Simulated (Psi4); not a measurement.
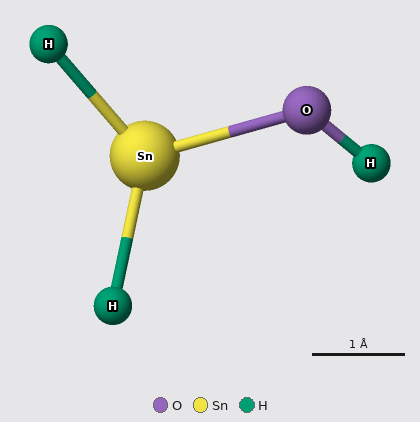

*The structure as given in the input (ball-and-stick view, seen on its broad side). Sticks mark near contacts.*

## Single-point calculation, with input and output: SnH3O

- system: SnH3O, multiplicity 2
- method: M06-2X/def2-SVP, UKS, core potentials def2 (Psi4 1.11)

## Output
```
Psi4 1.11 release

   => Loading Basis Set <=

    Name: DEF2-SVP
    Role: ORBITAL
    Keyword: BASIS

    !!!  WARNING: ECP capability is in beta. Please check occupations closely.  !!!

         ---------------------------------------------------------
                                   SCF
                              UKS Reference
                        1 Threads,   1525 MiB Core
         ---------------------------------------------------------

  ==> Geometry <==

    Molecular point group: c1
    Full point group: C1

    Geometry (in Angstrom), charge = 0, multiplicity = 2:

       Center              X                  Y                   Z               Mass
    ------------   -----------------  -----------------  -----------------  -----------------
         O            0.007918116140    -0.001724979967    -1.715044093962    15.994914619570
         SN           0.007918116140    -0.001724979967     0.233318906038   119.902201630000
         H            0.007918116140     0.875233320711    -2.105642582202     1.007825032230
         H           -1.229651024173     0.978361455511     0.865811291732     1.007825032230
         H            0.154038501667    -1.620995073285     0.700584251842     1.007825032230

  Running in c1 symmetry.

  Rotational constants: A =      2.88506  B =      0.27966  C =      0.26198 [cm^-1]
  Rotational constants: A =  86492.06634  B =   8384.14008  C =   7853.84436 [MHz]
  Nuclear repulsion =   73.937290665413030

  Charge       = 0
  Multiplicity = 2
  Electrons    = 33
  Nalpha       = 17
  Nbeta        = 16

  ==> Algorithm <==

  SCF Algorithm Type is DF.
  DIIS enabled.
  MOM disabled.
  Fractional occupation disabled.
  Guess Type is SAD.
  Energy threshold   = 1.00e-06
  Density threshold  = 1.00e-06
  Integral threshold = 1.00e-12

  ==> Primary Basis <==

  Basis Set: DEF2-SVP
    Blend: DEF2-SVP
    Number of shells: 25
    Number of basis functions: 55
    Number of Cartesian functions: 58
    Spherical Harmonics?: true
    Max angular momentum: 2

  Core potential: DEF2-SVP
    Number of shells: 4
    Number of ECP primitives: 18
    Number of ECP core electrons: 28
    Max angular momentum: 3

  ==> DFT Potential <==

   => LibXC <=

    Version 7.1.2

   => Composite Functional: M06-2X <=

    Deriv               =              1
    GGA                 =           TRUE
    Meta                =           TRUE

    Exchange Hybrid     =           TRUE
    MP2 Hybrid          =          FALSE

   => Exchange Functionals <=

    1.0000   XC_HYB_MGGA_X_M06_2X

   => Exact (HF) Exchange <=

    0.5400               HF

   => Correlation Functionals <=

    1.0000   XC_MGGA_C_M06_2X

   => LibXC Density Thresholds  <==

    XC_MGGA_C_M06_2X:  1.00E-12
    XC_HYB_MGGA_X_M06_2X:  1.00E-15

   => Molecular Quadrature <=

    Radial Scheme          =       TREUTLER
    Pruning Scheme         =           NONE
    Nuclear Scheme         =       TREUTLER

    Blocking Scheme        =         OCTREE
    BS radius alpha        =              1
    Pruning alpha          =              1
    Radial Points          =             75
    Spherical Points       =            302
    Total Points           =         108905
    Total Blocks           =            889
    Max Points             =            256
    Max Functions          =             55
    Weights Tolerance      =       1.00E-15

   => Loading Basis Set <=

    Name: (DEF2-SVP AUX)
    Role: JKFIT
    Keyword: DF_BASIS_SCF

  ==> Integral Setup <==

  DFHelper Memory: AOs need 0.010 GiB; user supplied 0.745 GiB.
  SCF_SUBTYPE=INCORE selected. In-core MEM_DF algorithm will be used.
  Using in-core AOs.

  ==> MemDFJK: Density-Fitted J/K Matrices <==

    J tasked:                   Yes
    K tasked:                   Yes
    wK tasked:                   No
    Memory [MiB]:               763
    Algorithm:                 Core
    Schwarz Cutoff:           1E-12
    Mask sparsity (%):       0.0000
    Fitting Condition:        1E-10

   => Auxiliary Basis Set <=

  Basis Set: (DEF2-SVP AUX)
    Blend: DEF2-UNIVERSAL-JKFIT
    Number of shells: 89
    Number of basis functions: 349
    Number of Cartesian functions: 462
    Spherical Harmonics?: true
    Max angular momentum: 5

  Cached 100.0% of DFT collocation blocks in 0.372 [GiB].

  Minimum eigenvalue in the overlap matrix is 3.3745428654E-02.
  Reciprocal condition number of the overlap matrix is 8.5853946334E-03.
    Using symmetric orthogonalization.

  ==> Pre-Iterations <==

  SCF Guess: Superposition of Atomic Densities via on-the-fly atomic UHF (no occupation information).

   -------------------------
    Irrep   Nso     Nmo
   -------------------------
     A         55      55
   -------------------------
    Total      55      55
   -------------------------

  ==> Iterations <==

                           Total Energy        Delta E     RMS |[F,P]|

   @DF-UKS iter SAD:  -289.49708382055564   -2.89497e+02   0.00000e+00
   @DF-UKS iter   1:  -290.96039313178778   -1.46331e+00   1.08337e-02 ADIIS/DIIS
   @DF-UKS iter   2:  -290.74776796579442    2.12625e-01   1.67774e-02 ADIIS/DIIS
   @DF-UKS iter   3:  -291.10911076107755   -3.61343e-01   1.16548e-03 ADIIS/DIIS
   @DF-UKS iter   4:  -291.11114388373062   -2.03312e-03   2.62138e-04 ADIIS/DIIS
   @DF-UKS iter   5:  -291.11130647404360   -1.62590e-04   6.84832e-05 DIIS
   @DF-UKS iter   6:  -291.11133090992564   -2.44359e-05   2.06062e-05 DIIS
   @DF-UKS iter   7:  -291.11133541616908   -4.50624e-06   7.91893e-06 DIIS
   @DF-UKS iter   8:  -291.11133607956469   -6.63396e-07   2.28035e-06 DIIS
   @DF-UKS iter   9:  -291.11133612446133   -4.48966e-08   7.09558e-07 DIIS
  Energy and wave function converged.

  ==> Post-Iterations <==

   Electrons on quadrature grid:
      Nalpha   =   17.0000041905 ; deviation = 4.191e-06
      Nbeta    =   16.0000041743 ; deviation = 4.174e-06
      Ntotal   =   33.0000083648 ; deviation = 8.365e-06

   @Spin Contamination Metric:   3.091012189E-03
   @S^2 Expected:                7.500000000E-01
   @S^2 Observed:                7.530910122E-01
   @S   Expected:                5.000000000E-01
   @S   Observed:                5.000000000E-01

    Orbital Energies [Eh]
    ---------------------

    Alpha Occupied:

       1A    -19.612188     2A     -5.333197     3A     -3.649659
       4A     -3.646565     5A     -3.644548     6A     -1.176391
       7A     -1.160725     8A     -1.159501     9A     -1.156774
      10A     -1.155824    11A     -1.047441    12A     -0.592218
      13A     -0.503526    14A     -0.411088    15A     -0.405241
      16A     -0.373184    17A     -0.238830

    Alpha Virtual:

      18A      0.027095    19A      0.057697    20A      0.101988
      21A      0.144826    22A      0.194172    23A      0.252802
      24A      0.272440    25A      0.340312    26A      0.366390
      27A      0.388093    28A      0.456676    29A      0.489690
      30A      0.531656    31A      0.703133    32A      0.750963
      33A      0.755891    34A      1.080172    35A      1.096841
      36A      1.153733    37A      1.331592    38A      1.466512
      39A      1.485156    40A      1.532502    41A      1.606458
      42A      1.610182    43A      1.719947    44A      1.816424
      45A      1.935115    46A      2.303847    47A      2.750812
      48A      2.845829    49A      3.047645    50A      3.052281
      51A      3.760986    52A     14.517474    53A     14.939137
      54A     15.282070    55A     51.768725

    Beta Occupied:

       1A    -19.609450     2A     -5.330551     3A     -3.645712
       4A     -3.644436     5A     -3.643734     6A     -1.172892
       7A     -1.156874     8A     -1.154983     9A     -1.153180
      10A     -1.152041    11A     -1.039689    12A     -0.575261
      13A     -0.487375    14A     -0.400299    15A     -0.381266
      16A     -0.362038

    Beta Virtual:

      17A     -0.077515    18A      0.022040    19A      0.055484
      20A      0.094560    21A      0.137828    22A      0.177460
      23A      0.244912    24A      0.248924    25A      0.331687
      26A      0.381239    27A      0.406851    28A      0.459044
      29A      0.481611    30A      0.529584    31A      0.705032
      32A      0.760369    33A      0.766341    34A      1.085934
      35A      1.099885    36A      1.155049    37A      1.330858
      38A      1.472237    39A      1.490253    40A      1.536304
      41A      1.613010    42A      1.615289    43A      1.721835
      44A      1.812984    45A      1.933814    46A      2.305360
      47A      2.757051    48A      2.852101    49A      3.051670
      50A      3.053199    51A      3.763586    52A     14.521599
      53A     14.941052    54A     15.284297    55A     51.768439

    Final Occupation by Irrep:
              A
    DOCC [    16 ]
    SOCC [     1 ]
    NA   [    17 ]
    NB   [    16 ]

  @DF-UKS Final Energy:  -291.11133612446133

   => Energetics <=

    Nuclear Repulsion Energy =             73.9372906654130304
    One-Electron Energy =                -628.9292787366150606
    Two-Electron Energy =                 277.3077985610104861
    DFT Exchange-Correlation Energy =     -13.4271466142697857
    Empirical Dispersion Energy =           0.0000000000000000
    VV10 Nonlocal Energy =                  0.0000000000000000
    Total Energy =                       -291.1113361244613316

  UHF NO Occupations:
  HONO-2 :   15  A 1.9997633
  HONO-1 :   16  A 1.9989840
  HONO-0 :   17  A 1.0000000
  LUNO+0 :   18  A 0.0010160
  LUNO+1 :   19  A 0.0002367
  LUNO+2 :   20  A 0.0001548
  LUNO+3 :   21  A 0.0000584

Computation Completed

Properties will be evaluated at   0.000000,   0.000000,   0.000000 [a0]

Properties computed using the SCF density matrix

 Multipole Moments:

 ------------------------------------------------------------------------------------
     Multipole            Electronic (a.u.)      Nuclear  (a.u.)        Total (a.u.)
 ------------------------------------------------------------------------------------

 L = 1.  Multiply by 2.5417464519 to convert [e a0] to [Debye]
 Dipole X            :          1.5054304           -1.5687579           -0.0633275
 Dipole Y            :          0.1523201            0.3417575            0.4940776
 Dipole Z            :         17.6190517          -17.2467440            0.3723077
 Magnitude           :                                                    0.6218811

 ------------------------------------------------------------------------------------

	total time  =          5 seconds =       0.08 minutes

  Variable Map:
  ----------------------------------------------------------------------------
  "CURRENT ENERGY"              =>    -291.111336124461
  "CURRENT REFERENCE ENERGY"    =>    -291.111336124461
  "DD SOLVATION ENERGY"         =>       0.000000000000
  "DFT FUNCTIONAL TOTAL ENERGY" =>    -291.111336124461
  "DFT TOTAL ENERGY"            =>    -291.111336124461
  "DFT VV10 ENERGY"             =>       0.000000000000
  "DFT XC ENERGY"               =>     -13.427146614270
  "GRID ELECTRONS ALPHA"        =>      17.000004190515
  "GRID ELECTRONS BETA"         =>      16.000004174267
  "GRID ELECTRONS TOTAL"        =>      33.000008364782
  "NUCLEAR REPULSION ENERGY"    =>      73.937290665413
  "ONE-ELECTRON ENERGY"         =>    -628.929278736615
  "PCM POLARIZATION ENERGY"     =>       0.000000000000
  "PE ENERGY"                   =>       0.000000000000
  "SCF ITERATION ENERGY"        =>    -291.111336124461
  "SCF ITERATIONS"              =>       9.000000000000
  "SCF TOTAL ENERGY"            =>    -291.111336124461
  "TWO-ELECTRON ENERGY"         =>     277.307798561010
  "XC GRID RADIAL POINTS"       =>      75.000000000000
  "XC GRID SPHERICAL POINTS"    =>     302.000000000000
  "XC GRID TOTAL POINTS"        =>  108905.000000000000

  Array Variable Map:
  ----------------------------------------------------------------------------
  "CURRENT DIPOLE"              =>      -0.063327513456 ... 0.372307730533 1 by 3
  "SCF DIPOLE"                  =>      -0.063327513456 ... 0.372307730533 1 by 3
  "SCF TOTAL ENERGIES"          =>    -289.497083820556 ... -291.111336124461 1 by 10

    Psi4 run time: 0:00:04.89
```

This output came from the following input.

## Input file (job.inp)
```
memory 1600 mb

molecule {
  0 2
  O
  Sn 1 1.948363
  H 1 0.960012 2 114.00826
  H 2 1.700645 1 111.83366 3 51.62272
  H 2 1.691663 4 120.78172 1 -125.80431
  symmetry c1
}

set basis def2-SVP
set reference uks

E, wfn = energy('m06-2x', return_wfn=True)
print_variables()
```

Launch command:
```bash
psi4 -n 1 job.inp job.out
```

## Results in brief

| quantity | value |
| --- | --- |
| outcome | converged |
| total energy | −291.111336 hartree |
| basis functions | 55 |
| ⟨S²⟩ | 0.753 |
| dipole moment | 1.58 D |
| hardware | 1 thread of Intel Xeon (Granite Rapids), 64 GiB of memory available, shared host |
| wall time | 5.7 s |
| peak memory | 0.59 GiB |
